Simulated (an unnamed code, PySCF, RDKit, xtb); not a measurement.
**BSiHClO+: a search for the lowest isomer**

Given the formula BSiHClO+ (charge +1) and nothing else, which arrangement of the atoms is the most stable in the gas at 298.15 K, and what are its properties?

Plan: many cheap relaxations first (GFN2-xTB), then density-functional screening, relaxation at PBE0-D3(BJ)/def2-SVP, vibrations and a final energy. The numbers are computed, not measured.

7 further runs of the same task are left out: 7 set aside as unsound or not needed.

## Step 1: Drawing up candidates

A program enumerates the bonding patterns with one Lewis structure each (two rings at most, one unusual centre or charged pair), with their diastereomers. O–O, O–halogen and N–halogen bonds and N–N–N chains are not drawn. That gives 22 candidates.

c052 Cl[Si]1=B[OH+]1; c107 [Si]=[O+]BCl; c162 Cl[Si+]1BO1; c221 Cl[Si@@H]1[B+]O1; c281 [BH+]O[Si]Cl (triplet); c307 O/B=[Si+]/Cl; c319 ClB1[OH+][Si]1; c324 ClB1[OH+][Si]1 (triplet); c328 [SiH]O[B+]Cl; c336 O/B=[Si+]\Cl; c390 O=[SiH][B+]Cl; c572 O/[Si+]=B\Cl; c596 O=[Si+]BCl; c612 [BH+][Si](=O)Cl; c666 [BH+]O[Si]Cl; c694 [Si]=[O+]BCl (triplet); c697 Cl[B@@H-]1[O+]=[Si+]1; c728 ClB1O[SiH+]1; c744 O/[Si+]=B/Cl; c799 [B+]=[Si](O)Cl; c821 O=B[SiH+]Cl; c933 [SiH]O[B+]Cl (triplet).

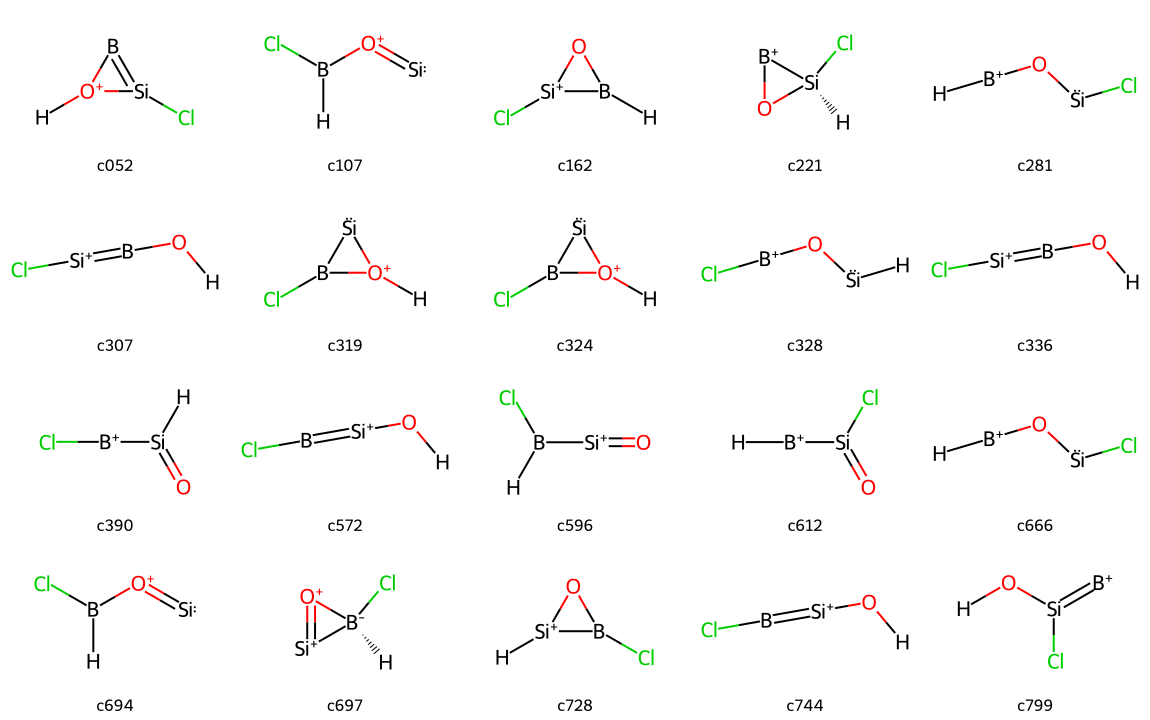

Structural formulas of the candidates (the first 20).

Candidates are built by distance geometry, with a force field where one applies, in up to four conformers (letters a to d). 4 starts with atoms placed at random are added, to find patterns that the rules miss.

## Step 2: Search with GFN2-xTB

All 43 starts are relaxed the same way. One of them, c764 (atoms placed at random), in full:

File start.xyz:

```xyz
5
c764
B      0.946810     1.347000    -0.223180
Cl     1.086180    -0.818820    -1.396130
O      0.987630    -0.102570     0.257560
Si    -0.507920    -0.358570    -0.657760
H      1.781650    -0.734730     0.500100
```

Launch:

```console
$ xtb start.xyz --gfn 2 --opt --chrg 1
```

Log, shortened:

```text
* xtb version 6.7.1
[...]
          :  # basis functions                  29          :
[...]
          :  # electrons                        20          :
[...]
          :  Hamiltonian                  GFN2-xTB          :
[...]
          :  net charge                          1          :
          :  unpaired electrons                  0          :
[...]
   *** convergence criteria satisfied after 23 iterations ***
[...]
   *** GEOMETRY OPTIMIZATION CONVERGED AFTER 39 ITERATIONS ***
[...]
   *** convergence criteria satisfied after 3 iterations ***
[...]
         ::                     SUMMARY                     ::
         :::::::::::::::::::::::::::::::::::::::::::::::::::::
         :: total energy             -11.669662200987 Eh    ::
         :: gradient norm              0.000430032767 Eh/a0 ::
         :: HOMO-LUMO gap              1.648031380228 eV    ::
         ::.................................................::
         :: SCC energy               -11.748439783000 Eh    ::
         :: -> isotropic ES            0.117056106481 Eh    ::
         :: -> anisotropic ES         -0.013128619850 Eh    ::
         :: -> anisotropic XC         -0.015867667958 Eh    ::
         :: -> dispersion             -0.002550689219 Eh    ::
         :: repulsion energy           0.078777582013 Eh    ::
         :: add. restraining           0.000000000000 Eh    ::
         :: total charge               1.000000000000 e     ::
         :::::::::::::::::::::::::::::::::::::::::::::::::::::
[...]
        10        2.0000           -0.5412830             -14.7291 (HOMO)
        11                         -0.4807190             -13.0810 (LUMO)
[...]
          | TOTAL ENERGY              -11.669662200987 Eh   |
          | GRADIENT NORM               0.000430032767 Eh/α |
          | HOMO-LUMO GAP               1.648031380228 eV   |
           -------------------------------------------------
[...]
```

## Step 3: What the search left

43 of the 43 relaxations converged; 24 ended on a minimum already found. 19 distinct structures remain:

```csv
label,start,SMILES after,spin,energy (kcal/mol),note
c107a,drawn,[Si]=[O+]BCl,singlet,0.0,
c666b,drawn and random,[BH+]O[Si]Cl,singlet,3.5,
c821b,drawn,O=B[SiH+]Cl,singlet,12.7,
c328b,drawn,[SiH]O[B+]Cl,singlet,14.3,
c712,random and drawn,O=[Si+]BCl,singlet,26.0,
c612a,drawn,Cl[Si+]1BO1,singlet,31.1,bonds changed
c221a,drawn,[B][O][SiH][Cl] ‡,singlet,43.6,bonds changed
c764,random and drawn,[OH][B][Si][Cl] ‡,singlet,44.4,
c390a,drawn,O=[SiH][B+]Cl,singlet,47.6,
c390b,drawn,O=[SiH][B+]Cl,singlet,48.2,
c572a,drawn,O/[Si+]=B\Cl,singlet,55.0,
c319a,drawn,ClB1[OH+][Si]1,singlet,57.1,
c933c,drawn,[SiH]O[B+]Cl,triplet,64.2,
c281b,drawn,[BH+]O[Si]Cl,triplet,65.5,
c912,random,[O][B][Si][ClH] ‡,singlet,65.5,
c694b,drawn,[Si]=[O+]BCl,triplet,69.6,
c324b,drawn,[OH][B]([Si])[Cl] ‡,triplet,79.5,bonds changed
c281a,drawn,Cl[Si+]1BO1,triplet,89.3,bonds changed
c799a,drawn,[B+]=[Si](O)Cl,singlet,109.6,
```

‡ marks the bonded skeleton alone, with all bonds drawn single: no Lewis structure was assigned that passes a check against the bond lengths.

GFN2-xTB has no spin polarisation, so it can't rank spin states and is rough for open shells.

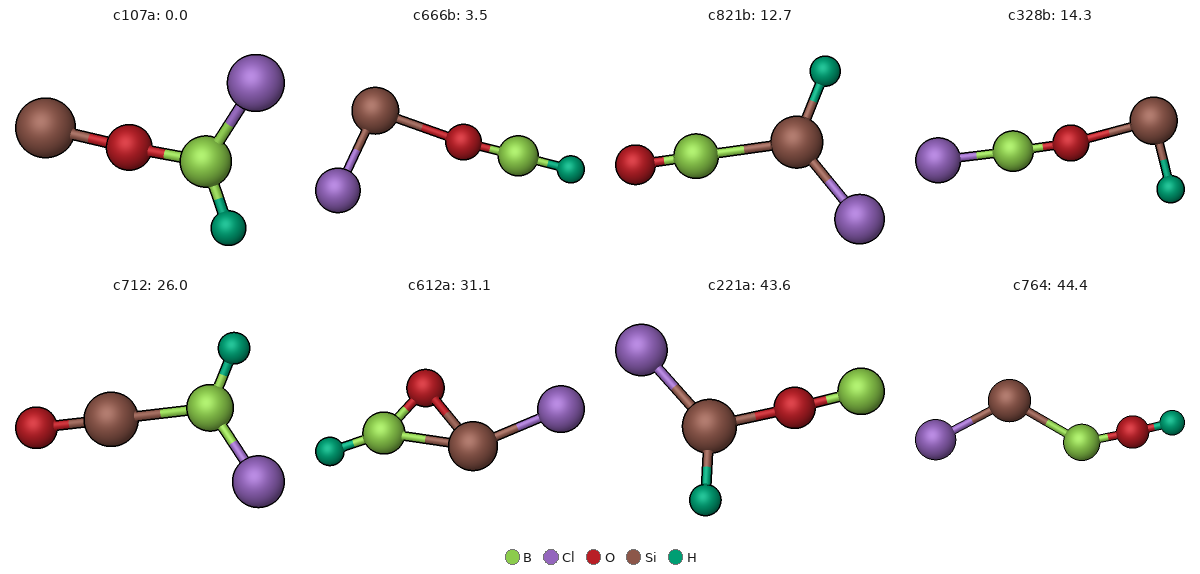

The 8 lowest minima that did not fall apart, with their GFN2-xTB energies in kcal/mol.

## Step 4: Second filter: single points

A choice of the minima (the low ones first, few conformers of a pattern, up to a cap) and the lowest that fell apart get a single point at r2SCAN-D4/def2-SVP on the tight-binding geometry, and one at HF/STO-3G for comparison. The lowest singlets are also tried as triplets at the same geometry (label ending in t). The first, c107a:

File input.yaml:

```yaml
crystal:
  periodic: [false, false, false]
  atoms:
    - {symbol: B, position_ang: [0.271034, -0.492261, 1.205632]}
    - {symbol: Cl, position_ang: [0.528015, 0.541760, 2.475226]}
    - {symbol: O, position_ang: [-1.006073, -1.055137, 1.081577]}
    - {symbol: Si, position_ang: [-2.426913, -1.638221, 1.001830]}
    - {symbol: H, position_ang: [1.060675, -0.799167, 0.397989]}
basis:
  gaussian:
    orbitals: def2-SVP
total_charge: 1
hamiltonian:
  xc: {name: r2SCAN}
  dispersion: d4
scf:
  lower_state_search: "off"
output: {orbitals: {seedname: orbitals}}
```

Launch:

```console
$ dft run input.yaml --threads 1 --pin off --max-ram 2610MiB --events-out events.jsonl --progress --plain --runs-dir runs
```

Log, shortened:

```text
Warning: RAYON_NUM_THREADS=1 ignored (pool sized by the plan → 1); use --threads N
Functional definition: r2SCAN
  name "r2SCAN"
[...]
746 factors; their error is unknown
[...]
mean field -23122.37122940 eV, -849.7314697742 hartree, gradient 1.5e-6 eV, S^2 0.000000; 0 other end points of the search recorded, 0 dependent functions left out
reference -23122.37123823 eV, -849.7314700990 hartree; 22, 22 occupied and 47, 47 virtual orbitals, 746 factors
Total energy: -23122.39656793 eV, -849.7324009481 hartree
Checks for a lower state left out: stability, starts, cluster_reference, orbital_swaps, neighbouring_geometries, increment
```

Wall time 0.87 s (1 thread of Intel Xeon 6975P-C (Granite Rapids), shared host).

Relative energies in kcal/mol, each column from its lowest structure that stays in one piece:

```csv
label,SMILES,spin,GFN2-xTB,HF/STO-3G,r2SCAN-D4/def2-SVP
c107a,[Si]=[O+]BCl,singlet,0.0,0.0,0.0
c666b,[BH+]O[Si]Cl,singlet,3.5,8.3,6.1
c328b,[SiH]O[B+]Cl,singlet,14.3,33.5,21.5
c612a,Cl[Si+]1BO1,singlet,31.1,73.8,35.0
c821b,O=B[SiH+]Cl,singlet,12.7,54.5,35.8
c933c,[SiH]O[B+]Cl,triplet,64.2,66.5,49.6
c666bt,[BH+]O[Si]Cl,triplet,–,–,66.2
c712,O=[Si+]BCl,singlet,26.0,113.2,70.6
c107at,[Si]=[O+]BCl,triplet,–,–,88.1
```

## Step 5: A second chance for lost patterns

Some ordinary bonding patterns rearranged or fell apart under GFN2-xTB. Their starts are relaxed at r2SCAN-D4/def2-SVP instead (label ending in r). The first, c728ar:

File input.yaml:

```yaml
basis:
  gaussian: {orbitals: def2-SVP}
crystal:
  periodic: [false, false, false]
  atoms:
    - {symbol: B, position_ang: [-0.823546, -0.116607, 0.501833]}
    - {symbol: Cl, position_ang: [-2.119014, 1.130010, 0.619143]}
    - {symbol: O, position_ang: [0.419216, -0.633001, -0.115517]}
    - {symbol: Si, position_ang: [0.692297, -0.896316, 1.506065]}
    - {symbol: H, position_ang: [1.260687, -0.662396, 2.846187]}
total_charge: 1
hamiltonian: {xc: {name: r2SCAN}, dispersion: d4}
scf: {lower_state_search: "off"}
relax: {f_tol: 0.01}
output: {orbitals: {seedname: orbitals}}
```

Launch:

```console
$ dft run input.yaml --threads 1 --pin off --max-ram 2610MiB --events-out events.jsonl --progress --plain --runs-dir runs
```

Log, shortened:

```text
Warning: RAYON_NUM_THREADS=1 ignored (pool sized by the plan → 1); use --threads N
[...]
[... 2 set-up lines as earlier in the session ...]
[...]
746 factors; their error is unknown
[...]
mean field -23118.65600502 eV, -849.5949377965 hartree, gradient 4.4e-6 eV, S^2 0.000000; 0 other end points of the search recorded, 0 dependent functions left out
[...]
reference -23118.65601294 eV, -849.5949380876 hartree; 22, 22 occupied and 47, 47 virtual orbitals, 746 factors
[...]
Atom 1 at    -2.230487     0.849101     0.060558 Å, force     0.000332    -0.000133     0.000257 eV/Å
Atom 2 at     0.354671    -0.424443     0.330539 Å, force    -0.000059     0.000194     0.000044 eV/Å
Atom 3 at     0.396150    -0.539011     2.097742 Å, force    -0.000876     0.000626     0.000295 eV/Å
Atom 4 at     1.723888    -1.197788     2.327660 Å, force     0.000355    -0.000310    -0.000363 eV/Å
Dipole moment:     0.453440    -0.254803     0.635977 e Å
Checks for a lower state left out: stability, starts, cluster_reference, orbital_swaps, neighbouring_geometries, increment
```

It took 15 s on 1 thread of Intel Xeon 6975P-C (Granite Rapids), shared host.

Energies at r2SCAN-D4/def2-SVP after that relaxation, from the lowest structure of the screen (which was not relaxed at this level):

```csv
label,SMILES,spin,energy (kcal/mol)
c728ar,ClB1O[SiH+]1,singlet,31.7
c052ar,[B][OH].[Si][Cl] ‡,singlet,79.5
```

‡ marks the bonded skeleton alone, with all bonds drawn single: no Lewis structure was assigned that passes a check against the bond lengths.

## Step 6: Third filter: density-functional geometries

3 candidates are relaxed at PBE0-D3(BJ)/def2-SVP (chosen among the lowest in one piece). The first, c107a:

File input.yaml:

```yaml
crystal:
  periodic: [false, false, false]
  atoms:
    - {symbol: B, position_ang: [0.271034, -0.492261, 1.205632]}
    - {symbol: Cl, position_ang: [0.528015, 0.541760, 2.475226]}
    - {symbol: O, position_ang: [-1.006073, -1.055137, 1.081577]}
    - {symbol: Si, position_ang: [-2.426913, -1.638221, 1.001830]}
    - {symbol: H, position_ang: [1.060675, -0.799167, 0.397989]}
basis:
  gaussian:
    orbitals: def2-SVP
total_charge: 1
scf:
  lower_state_search: off
relax:
  f_tol: 0.003
hamiltonian:
  xc: {name: PBE0}
  dispersion: d3bj
```

Launch:

```console
$ dft run input.yaml --threads 1 --pin off --max-ram 2610MiB --events-out events.jsonl --progress --plain --runs-dir runs
```

Log, shortened:

```text
Warning: RAYON_NUM_THREADS=1 ignored (pool sized by the plan → 1); use --threads N
[...]
Functional definition: PBE0
  name "PBE0"
[...]
702 factors; integrals over basis functions are off by at most 2.5e-4 eV
[...]
mean field -23114.87312228 eV, -849.4559194201 hartree, gradient 4.9e-6 eV, S^2 0.000000; 0 other end points of the search recorded, 0 dependent functions left out
[...]
Atom 1 at     0.565756     0.579820     2.502907 Å, force     0.000261    -0.000216    -0.000432 eV/Å
Atom 2 at    -1.026673    -1.048557     1.100270 Å, force    -0.001319    -0.000373     0.000120 eV/Å
Atom 3 at    -2.465008    -1.673179     0.971051 Å, force     0.000005    -0.000100    -0.000129 eV/Å
Atom 4 at     1.075489    -0.812043     0.379687 Å, force    -0.000008     0.000395     0.000517 eV/Å
Dipole moment:    -1.153575    -0.808754    -0.517467 e Å
Checks for a lower state left out: stability, starts, cluster_reference, orbital_swaps, neighbouring_geometries, increment
```

It took 8.1 s on 1 thread of Intel Xeon 6975P-C (Granite Rapids), shared host.

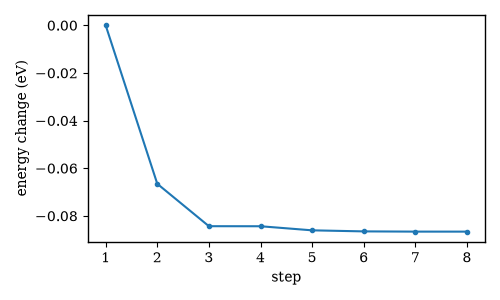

Energy along the run, all evaluated steps.

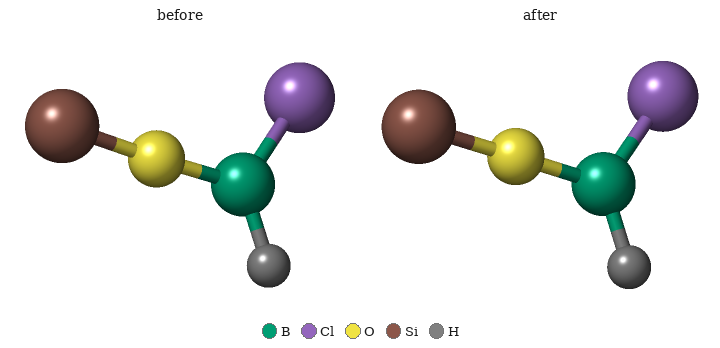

Before and after, at one scale.

After the run. Bond lengths: B1–Cl2 1.703 Å, B1–O3 1.423 Å, O3–Si4 1.573 Å, B1–H5 1.195 Å. Angles: Cl2–B1–O3 117.4°, B1–O3–Si4 179.6°, Cl2–B1–H5 125.7°, O3–B1–H5 116.9°.

## Step 7: After refinement

```csv
label,spin,r2SCAN-D4/def2-SVP (kcal/mol),"PBE0-D3(BJ)/def2-SVP, relaxed (kcal/mol)",time
c107a,singlet,0.0,0.0,8.1 s
c666b,singlet,6.1,5.7,5.7 s
c328b,singlet,21.5,21.3,5.7 s
```

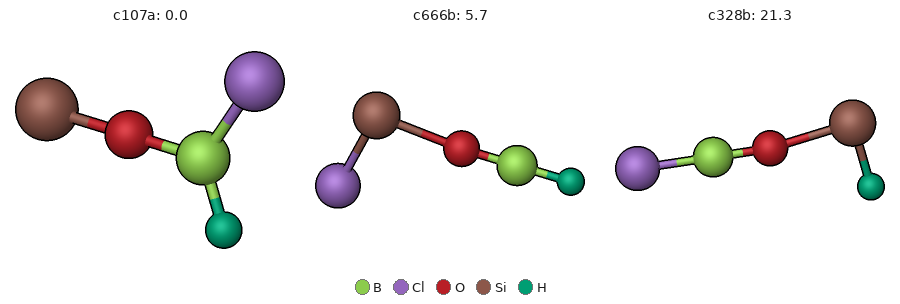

The relaxed structures, with energies at PBE0-D3(BJ)/def2-SVP in kcal/mol.

## Step 8: Vibrations and thermal terms

The lowest few in one piece go on as finalists. Harmonic vibrations at PBE0-D3(BJ)/def2-SVP test each finalist and give the zero-point energy and the thermal terms. The first, c107a:

File input.yaml:

```yaml
crystal:
  periodic: [false, false, false]
  atoms:
    - {symbol: B, position_ang: [0.277175, -0.489067, 1.208339]}
    - {symbol: Cl, position_ang: [0.565756, 0.579820, 2.502907]}
    - {symbol: O, position_ang: [-1.026673, -1.048557, 1.100270]}
    - {symbol: Si, position_ang: [-2.465008, -1.673179, 0.971051]}
    - {symbol: H, position_ang: [1.075489, -0.812043, 0.379687]}
basis:
  gaussian:
    orbitals: def2-SVP
total_charge: 1
hamiltonian:
  xc: pbe0
  dispersion: d3bj
scf:
  lower_state_search: off
phonons: {}
```

Launch:

```console
$ dft run input.yaml --threads 1 --pin off --max-ram 2610MiB --events-out events.jsonl --progress --plain --runs-dir runs
```

Log, shortened:

```text
Warning: RAYON_NUM_THREADS=1 ignored (pool sized by the plan → 1); use --threads N
[... 2 set-up lines as earlier in the session ...]
[...]
699 factors; integrals over basis functions are off by at most 2.8e-4 eV
[...]
mean field -23114.96208284 eV, -849.4591886604 hartree, gradient 1.1e-6 eV, S^2 0.000000; 0 other end points of the search recorded, 0 dependent functions left out
[...]
Atom 3 at    -2.465008    -1.673179     0.971051 Å, force    -0.000004    -0.000104    -0.000129 eV/Å
Atom 4 at     1.075489    -0.812043     0.379687 Å, force    -0.000015     0.000398     0.000525 eV/Å
Dipole moment:    -1.153574    -0.808753    -0.517467 e Å
Vibrations: 113.53 187.45 377.29 756.28 821.29 919.55 1137.37 1269.66 2754.28 cm⁻¹, zero-point energy 0.516810 eV
Checks for a lower state left out: stability, starts, cluster_reference, orbital_swaps, neighbouring_geometries, increment
```

Wall time 21 s (1 thread of Intel Xeon 6975P-C (Granite Rapids), shared host).

## Step 9: Zero-point energy and free-energy terms

At 298.15 K and 1 atm, ideal gas, rigid rotor and harmonic oscillator:

```csv
label,SMILES,spin,point group,lowest mode (cm⁻¹),zero-point (kcal/mol),G − E (kcal/mol)
c107a,[Si]=[O+]BCl,singlet,Cs,114,11.9,-6.1
c666b,[BH+]O[Si]Cl,singlet,Cs,102,11.0,-7.5
c328b,[SiH]O[B+]Cl,singlet,Cs,93,10.2,-7.9
```

## Step 10: Energies at the top level

Single points at CCSD(T)/def2-TZVPP on the refined geometries decide the order.

c107a, CCSD(T)/def2-TZVPP:

Edit input.yaml of step 8 so:

```diff
@@ -10,9 +10,6 @@
   gaussian:
-    orbitals: def2-SVP
+    orbitals: def2-TZVPP
 total_charge: 1
-hamiltonian:
-  xc: pbe0
-  dispersion: d3bj
-scf:
-  lower_state_search: off
-phonons: {}
+correlation:
+  method: ccsd_t
+  frozen_orbitals: {Si: 5, B: 1, H: 0, Cl: 5, O: 1}
```

Launch:

```console
$ dft run input.yaml --threads 1 --pin off --max-ram 2610MiB --events-out events.jsonl --progress --plain --runs-dir runs
```

Log, shortened:

```text
Warning: RAYON_NUM_THREADS=1 ignored (pool sized by the plan → 1); use --threads N
Functional definition: HF
  name "HF"
[...]
976 factors; integrals over basis functions are off by at most 1.0e-3 eV
[...]
mean field -23087.87536248 eV, -848.4637700471 hartree, gradient 1.1e-6 eV, S^2 0.000000; 0 other end points of the search recorded, 0 dependent functions left out
12 core orbitals not correlated: weight in the atoms' cores, before any rotation towards them, 1.000 or more for the frozen orbitals, at most 0.000 for the correlated occupied ones
reference -23087.87536248 eV, -848.4637700471 hartree; 10, 10 occupied and 138, 138 virtual orbitals, 976 factors
second order -15.82737866 eV of doubles, -0.00000000 eV of singles
cycle   1  -16.13624667 eV  change   -3.1e-1 eV  update   1.1e-1
[...]
cycle  10  -16.70466724 eV  change   -2.0e-5 eV  update   1.4e-5
perturbative correction -0.71835446 eV, -0.0263990394 hartree
Total energy: -23105.29838418 eV, -849.1040542849 hartree
```

It took 14 s on 1 thread of Intel Xeon 6975P-C (Granite Rapids), shared host; peak memory 1.2 GiB.

## Step 11: c666b at CCSD(T)/def2-TZVPP

File input.yaml:

```yaml
basis:
  gaussian:
    orbitals: def2-TZVPP
crystal:
  periodic: [false, false, false]
  atoms:
    - {symbol: B, position_ang: [-0.961039, 0.297500, -0.182324]}
    - {symbol: Cl, position_ang: [-2.581958, 0.738033, 3.379427]}
    - {symbol: O, position_ang: [-0.912111, 0.589668, 1.004278]}
    - {symbol: Si, position_ang: [-0.658249, 1.089292, 2.854726]}
    - {symbol: H, position_ang: [-1.004673, 0.015301, -1.332268]}
total_charge: 1
correlation:
  method: ccsd_t
  frozen_orbitals: {Si: 5, B: 1, H: 0, Cl: 5, O: 1}
```

Launch:

```console
$ dft run input.yaml --threads 1 --pin off --max-ram 2610MiB --events-out events.jsonl --progress --plain --runs-dir runs
```

Log, shortened:

```text
Warning: RAYON_NUM_THREADS=1 ignored (pool sized by the plan → 1); use --threads N
[... 2 set-up lines as earlier in the session ...]
[...]
978 factors; integrals over basis functions are off by at most 1.1e-3 eV
[...]
mean field -23087.57552012 eV, -848.4527510435 hartree, gradient 3.7e-6 eV, S^2 0.000000; 0 other end points of the search recorded, 0 dependent functions left out
12 core orbitals not correlated: weight in the atoms' cores, before any rotation towards them, 1.000 or more for the frozen orbitals, at most 0.000 for the correlated occupied ones
reference -23087.57552012 eV, -848.4527510435 hartree; 10, 10 occupied and 138, 138 virtual orbitals, 978 factors
second order -15.80295739 eV of doubles, -0.00000000 eV of singles
cycle   1  -16.07859332 eV  change   -2.8e-1 eV  update   1.1e-1
[...]
cycle  10  -16.65971070 eV  change    1.7e-5 eV  update   1.5e-5
perturbative correction -0.73995593 eV, -0.0271928787 hartree
Total energy: -23104.97518674 eV, -849.0921769982 hartree
```

It took 15 s on 1 thread of Intel Xeon 6975P-C (Granite Rapids), shared host; peak memory 1.2 GiB.

For c328b the log finds that unrestricted Hartree-Fock orbitals lie lower, a sign to watch the closed-shell reference there.

[end of part 1 of 2]
